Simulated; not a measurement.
# Structure of GaH₃

GaH₃, orthorhombic, space group Imma (No. 74), with a = 4.853 Å, b = 6.448 Å and c = 4.457 Å. This is the relaxed structure, by LDA.

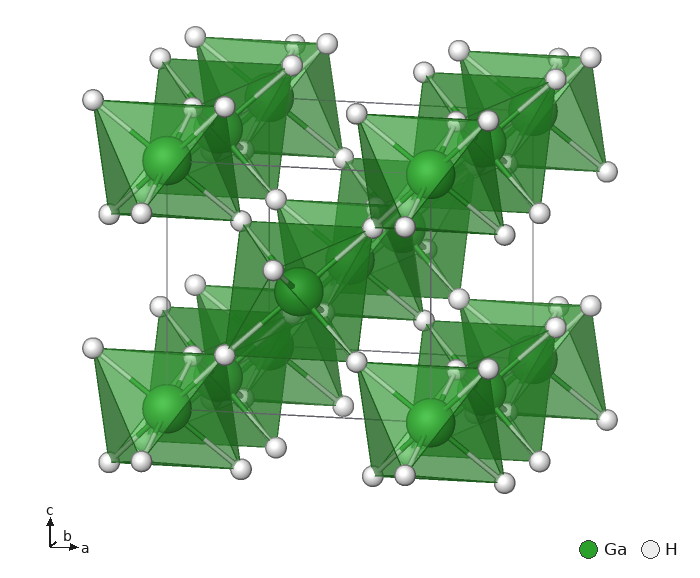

The Ga atoms sit inside the shaded polyhedra. The frame is the conventional cell. Atoms beyond the cell are drawn where they complete the neighbours of those inside.

Around each Ga lie six H, at the corners of an octahedron, 1.72–1.74 Å away. The GaH₆ octahedra share corners with one another. Each H is bound to two Ga. Taken together, the bonds run through the whole crystal in three dimensions.

The conventional cell holds 4 formula units in 139.5 Å³, which makes a density of 3.46 g/cm³. This arrangement was built for the calculation; it isn't taken from a measured crystal.

Measured cost: 72 s on 4 threads of Arm Neoverse V2, shared host (cell relaxation, LDA, GaH3, 8 atoms, k-mesh 10×10×10, cutoff 420 eV).
